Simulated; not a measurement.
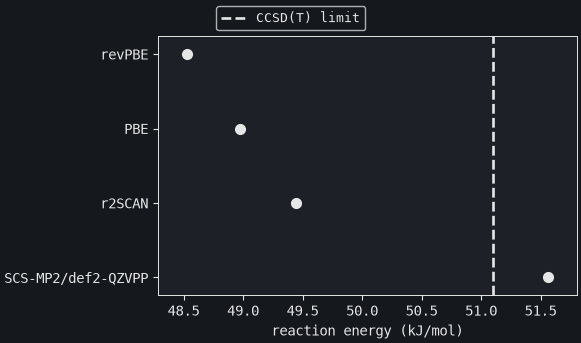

Electronic reaction energy of C₂H₇BOS (CSB(C)O) + InH₂OCl ([OH][InH][Cl]) → CH₄ClInO (C[O][InH][Cl]) + CH₅BOS (CB(O)S) (SMILES in brackets) at several levels (functionals in def2-TZVPP unless a basis is named), isolated molecules at PBE0-D4 triple-zeta geometries, minima by their frequencies, no zero-point or thermal terms. The line is frozen-core CCSD(T) at the basis limit (MP2 extrapolated from triple and quadruple zeta, plus CCSD(T) less MP2 in a smaller set). The distance of SCS-MP2/def2-QZVPP to the limit includes basis error. Core potentials past Kr.

### What do zero-point energy and temperature add?

Zero-point change −4.1 kJ/mol; at 298.15 K and 1 bar the CCSD(T) limit plus thermal terms gives an enthalpy of reaction of 47.5 and a free energy of 44.4 kJ/mol (harmonic PBE0-D4 modes, ideal gas).

### What range do the values span, the line included?

From 48.5 kJ/mol (revPBE) to 51.6 kJ/mol (SCS-MP2/def2-QZVPP).

Note: outer-core shells are correlated without core-valence functions, which makes the correlated values less sure; spin-orbit coupling is left out, and with In it can shift these values; one conformer of each flexible molecule.
